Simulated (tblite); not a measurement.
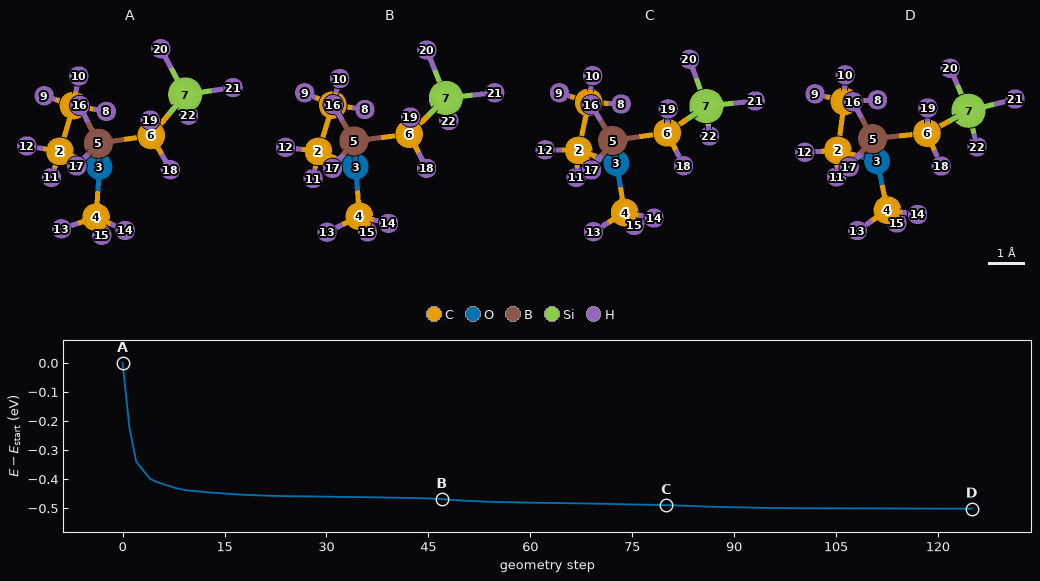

Frames of a relaxation of C₄H₁₅BOSi, marked on the history of the run. A ball-and-stick model, seen from a free direction.

Computed with tblite 0.8.0, GFN2-xTB geometry optimisation, gas phase. 

> Describe the path.

After 125 geometry steps the energy has fallen by 0.501 eV. An H atom moves most after the best rigid fit: 0.95 Å. Largest moves by element: H 0.95 Å, Si 0.47 Å, C 0.40 Å, B 0.29 Å, O 0.17 Å. Among the contacts that change: B–O 1.507 → 1.694 Å, C–H 1.123 → 1.094 Å, C–O 1.436 → 1.413 Å, C–C 1.540 → 1.520 Å. Bond angles that change, for instance: O–B–H 112.1° → 104.3°, C–B–H 108.5° → 115.9°, H–B–H 105.8° → 113.2°. Among other motions, groups turn about B–C by about 25°. From step 0 to 47: an H atom moves most (0.25 Å), energy −0.468 eV. From step 47 to 80: an H atom moves most (0.44 Å), energy −0.021 eV. From step 80 to 125: an H atom moves most (0.42 Å), energy −0.012 eV.

Timing: the GFN2-xTB geometry optimisation behind this (22 atoms in its input) took 1.6 s of wall time on one thread of Arm Neoverse N1, with a peak memory of 0.18 GiB. The host was shared with other jobs.
